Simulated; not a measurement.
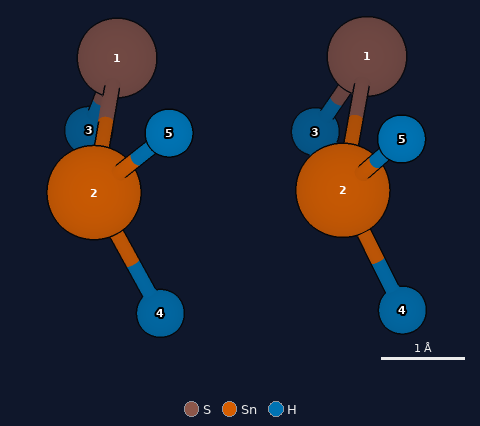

Two geometries of SnH3S (multiplicity 2), drawn at one scale. One is the start of a relaxation, the other its converged end. The picture is a ball-and-stick view, seen from a free direction.

All numbers below come from an electronic-structure code, UKS B3LYP-D4/def2-SVP. Settings: collinear spin; force threshold 0.015 eV/Å; at most 40 steps.

**Which of the two is the end point?**

The left one is the relaxed one. The run was meant to prepare an end point of a later path (torsion) calculation, from a guessed geometry; whether the relaxed structure still is that end point isn't judged here. The energy falls by 0.126 eV in 6 geometry steps. Largest force component: 1.1 eV/Å at the start, 0.0025 eV/Å at the end. The atom that moves furthest after the best rigid fit is H3 (0.16 Å). Largest moves by element: H 0.16 Å, S 0.15 Å, Sn 0.13 Å. Some distances before and after: Sn2–H4 1.672 → 1.749 Å, S1–H3 1.414 → 1.354 Å, Sn2–H5 1.748 → 1.742 Å. Bond angles that change, for instance: S1–Sn2–H5 109.9° → 102.5°, Sn2–S1–H3 89.0° → 94.0°, S1–Sn2–H4 110.2° → 106.9°. The run took 24 s on 1 thread of Intel(R) Xeon(R) Processor @ 2.70GHz, with other jobs on the host, peak memory 0.17 GiB.
